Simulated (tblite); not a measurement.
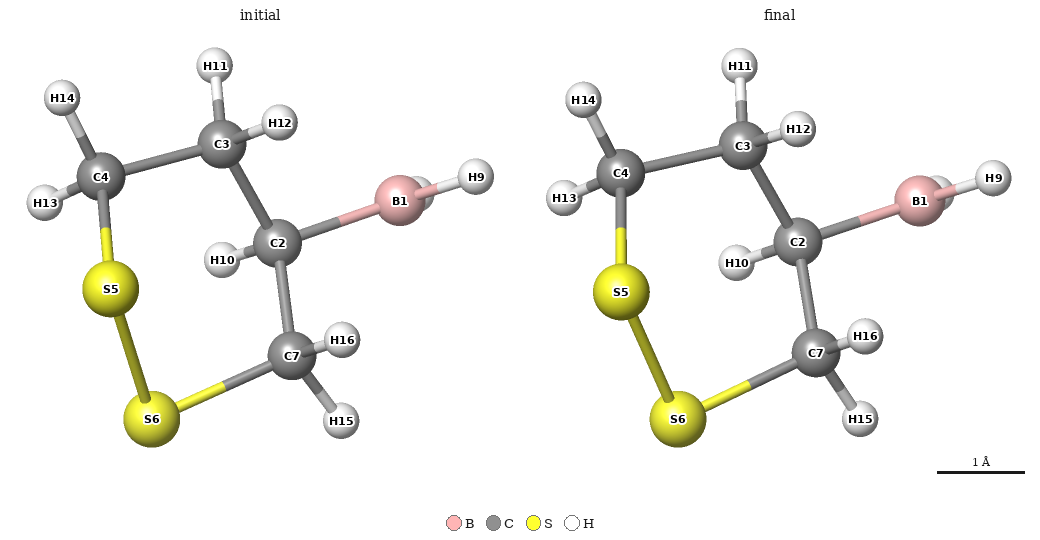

The structure of C$_{4}$H$_{9}$BS$_{2}$ before (left) and after (right) a relaxation, at one scale.

A ball-and-stick model, seen from a free direction.

The calculation used GFN2-xTB geometry optimisation, gas phase (tblite). 

What changed between the two?

Answer. After 42 geometry steps the energy has fallen by 22.9 kJ/mol. The atom that moves furthest after the best rigid fit is an S atom (0.15 Å). By element the largest moves are S 0.15 Å, H 0.09 Å, C 0.06 Å, B 0.02 Å. Among the contacts that change: S–S 2.141 → 2.038 Å, C–H 1.128 → 1.090 Å, C–C 1.564 → 1.544 Å, C–S 1.815 → 1.830 Å. Bond angles that change, for instance: C–S–S 92.4° → 97.6°, B–C–H 107.2° → 112.4°, S–S–C 93.1° → 98.0°. The run took 0.44 s on 1 thread of Arm Neoverse N1, with other jobs on the host.
